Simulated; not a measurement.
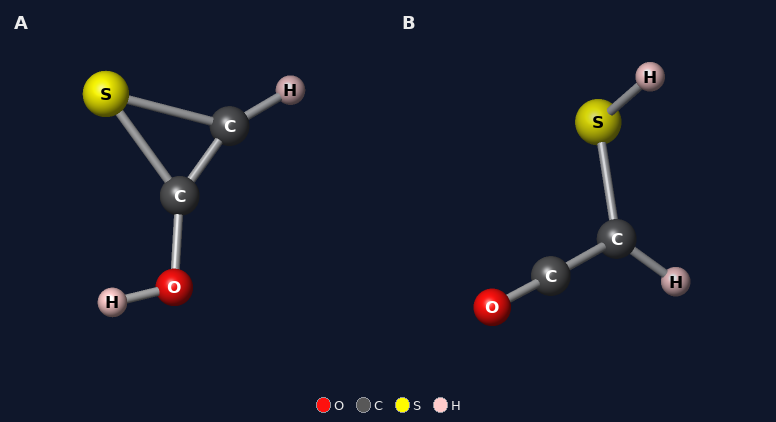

2 stationary structures of one formula. Geometries: PBE0-D4/def2-TZVP. Electronic energies: B3LYP-D4/def2-TZVPP, without zero-point energy. No frequency run is at hand to confirm each as a minimum.

**Which is lowest in energy, and by how much?**

B is lowest (C1); A lies 43.4 kcal/mol above it (Cs).

Give E(B) − E(A) in kcal/mol at these levels too: PBE-D4/def2-TZVPP; PBE0-D4/def2-TZVP; ωB97M-V/def2-TZVPP; r2SCAN-D4/def2-TZVPP; PBE0-D4/def2-TZVPP; B3LYP-D4/def2-TZVPP; RHF-CCSD(T) (frozen core)/def2-TZVPP.

| level | E(B) − E(A) (kcal/mol) |
| --- | --- |
| PBE-D4/def2-TZVPP | −40.3 |
| PBE0-D4/def2-TZVP | −40.7 |
| ωB97M-V/def2-TZVPP | −41.1 |
| r2SCAN-D4/def2-TZVPP | −42.5 |
| PBE0-D4/def2-TZVPP | −40.1 |
| B3LYP-D4/def2-TZVPP | −43.4 |
| RHF-CCSD(T) (frozen core)/def2-TZVPP | −41.2 |

Run times: 14 timed runs behind this (inputs of 6 atoms) needed 0.85 to 14 s of wall time each (median 1.6 s), on 2 threads of Intel Xeon 6975P-C. The hosts were shared, so the times are rough. The program was a development build.
